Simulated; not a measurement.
# Layer-resolved density of states of Y/Be(0001)

The density of states of Y/Be(0001), projected onto the atoms of each layer (PBE, 8 × 8 k-points in the plane). Symbols along the top name the layers, the dashed line is the Fermi level. The brightest or darkest 1 % of values share one colour.

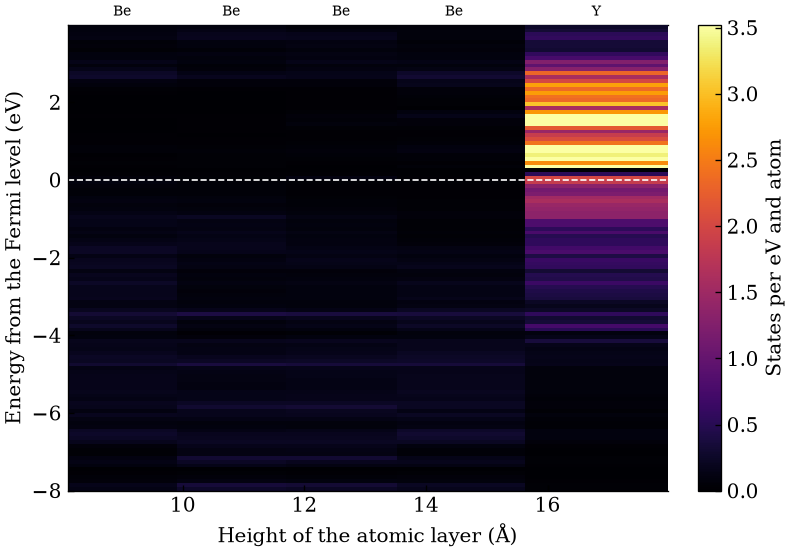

Within 1 eV of the Fermi level the Y layer at 16.8 Å (one atom a cell, where full layers have four) has the most states, 2.16 per eV and atom, and the Be layers at 12.6 and 14.5 Å the fewest, 0.04. There is one Y atom to 18.2 Å² of surface. Y sits on the upper face alone, in fcc hollows; whether it would rather sit elsewhere isn't told here. The lower face is bare.

Unless a measurement is named, the values are calculated.

Run time: 4.9 min on 4 threads of Arm Neoverse N1, shared host (relaxation of atoms and DOS, PBE, YBe16, 17 atoms, k-mesh 8×8×1, cutoff 420 eV).
